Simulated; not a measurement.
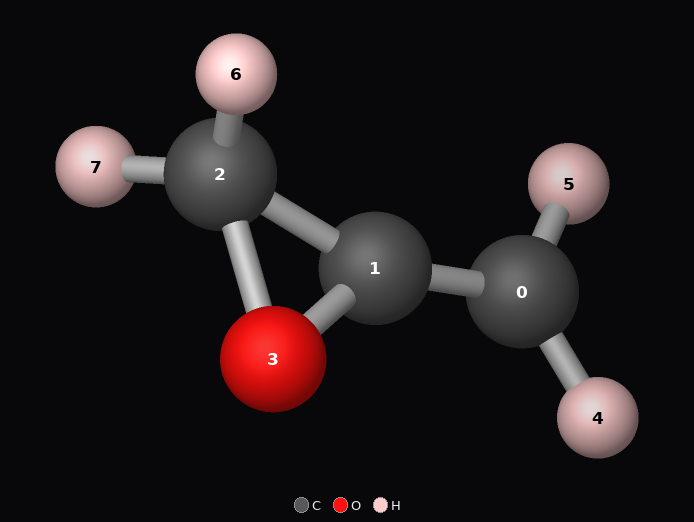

The picture shows the input geometry. Atoms are numbered from 0, in the order of the input.

Input file:

```yaml
crystal:
  periodic: [false, false, false]
  atoms:
    - {symbol: C, position_ang: [-0.815632, 1.093645, -0.384789]}
    - {symbol: C, position_ang: [-0.048554, 0.040636, -0.213772]}
    - {symbol: C, position_ang: [0.721746, -0.917102, 0.514733]}
    - {symbol: O, position_ang: [0.543675, -0.925369, -0.938717]}
    - {symbol: H, position_ang: [-1.146373, 1.384633, -1.372978]}
    - {symbol: H, position_ang: [-1.121675, 1.678575, 0.470386]}
    - {symbol: H, position_ang: [1.729272, -0.675304, 0.839831]}
    - {symbol: H, position_ang: [0.229742, -1.736912, 1.029606]}
basis:
  gaussian: {orbitals: "6-31G*"}
hamiltonian: {xc: {name: r2SCAN}, dispersion: rvv10}
md: {timestep: 0.5 fs, n_steps: 50, ensemble: nvt_langevin, temperature: 500, initial_velocities: maxwell_boltzmann, friction: 0.01, seed: 460}
```

Command:

```sh
dft run in.yaml --threads 2 --pin off --events-out ev --progress --plain --max-ram 4352MiB
```

What the program printed (its end):

```
mean field -5216.19965610 eV, -191.6918016946 hartree, gradient 1.3e-5 eV, S^2 0.000000; 0 other end points of the search recorded, 0 dependent functions left out
the calculation of the forces begins
reference -5216.19966173 eV, -191.6918019013 hartree; 15, 15 occupied and 53, 53 virtual orbitals, 804 factors
804 factors; their error is unknown
mean field -5216.19965610 eV, -191.6918016946 hartree, gradient 1.3e-5 eV, S^2 0.000000; 1 other end points of the search recorded, 0 dependent functions left out
the calculation of the forces begins
reference -5216.19966173 eV, -191.6918019013 hartree; 15, 15 occupied and 53, 53 virtual orbitals, 804 factors
md step    50: t =    25.00 fs  T =   283.8 K  F+E_penalty+E_count = -5216.19965610 eV  E_kin = 0.293460 eV  (49 SCF iters)
Total energy: -5216.19966173 eV, -191.6918019013 hartree
Atom 0 at    -0.770277     1.127242    -0.421248 Å, force    -0.056212     0.983094    -2.214648 eV/Å
Atom 1 at     0.029368     0.089606    -0.218088 Å, force    -1.531549     0.319878     0.570191 eV/Å
Atom 2 at     0.627320    -0.972715     0.520551 Å, force     2.157914     0.840489     1.782608 eV/Å
Atom 3 at     0.531262    -0.925134    -0.942986 Å, force     0.381461    -0.797399    -0.361405 eV/Å
Atom 4 at    -1.023464     1.329742    -1.537841 Å, force     0.370092    -0.086764     2.051760 eV/Å
Atom 5 at    -0.979815     1.912508     0.323310 Å, force    -0.052424    -0.712711    -0.282145 eV/Å
Atom 6 at     1.641399    -0.700533     0.982752 Å, force    -1.037872    -0.789634    -0.910773 eV/Å
Atom 7 at     0.107530    -1.756763     1.093545 Å, force    -0.231410     0.243047    -0.635589 eV/Å
Dipole moment:     0.044689     0.010681     0.347906 e Å
```

The run converged.

The run behind this (8 atoms in its input) took 2.6 min on 2 threads of Arm Neoverse V1. The host was shared with other jobs. The program was a development build.
